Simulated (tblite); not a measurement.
# C6H11AlO: the cost of one run

Programs: tblite 0.8.0 and PySCF 2.14.0, with density-fitted response routines of our own. Each step states its level of theory. These are calculated values for one molecule in the gas phase, unless marked as measured. Atoms are numbered from 0 throughout.

**1. The molecule as given**

19 atoms, charge 0, multiplicity 1; geometry from: force field or distance geometry start.

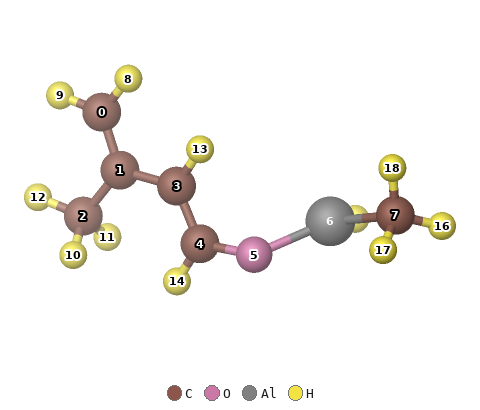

As it starts; carbon brown, oxygen pink, aluminium grey, hydrogen yellow, atoms numbered.

**2. Relaxing the molecule with GFN2-xTB**

Job settings and geometry (Å):

```
{"job": {"kind": "relax", "xc": "GFN2-xTB", "basis": "xTB"}, "charge": 0, "multiplicity": 1}
C     -2.685100     0.293800    -1.458600
C     -2.138000     0.127500    -0.281000
C     -2.983600    -0.300000     0.858600
C     -0.699100     0.366400    -0.166600
C     -0.029000     0.215800     0.983600
O      1.340200     0.461700     0.999700
Al     2.560800    -0.590600     0.083900
C      4.343300     0.234900    -0.339500
H     -2.070900     0.600200    -2.289200
H     -3.747400     0.149800    -1.651500
H     -2.792200     0.449500     1.672400
H     -2.741400    -1.274700     1.281400
H     -4.076700    -0.283400     0.623500
H     -0.171400     0.661800    -1.055000
H     -0.541500    -0.078700     1.887200
H      2.506400    -2.182800     0.047300
H      5.155900    -0.511400    -0.232200
H      4.492100     1.040300     0.389900
H      4.267900     0.629100    -1.361500
```

Started as:

```console
$ OMP_NUM_THREADS=1 python probes_run.py task.json out
```

The driver reads the jobs from task.json and runs them one after another.

Q: Estimate the wall time and peak memory of this first job on 1 thread of Intel Xeon at 2.50GHz, shared host.

About 2.7 s, with a peak of 0.18 GiB.
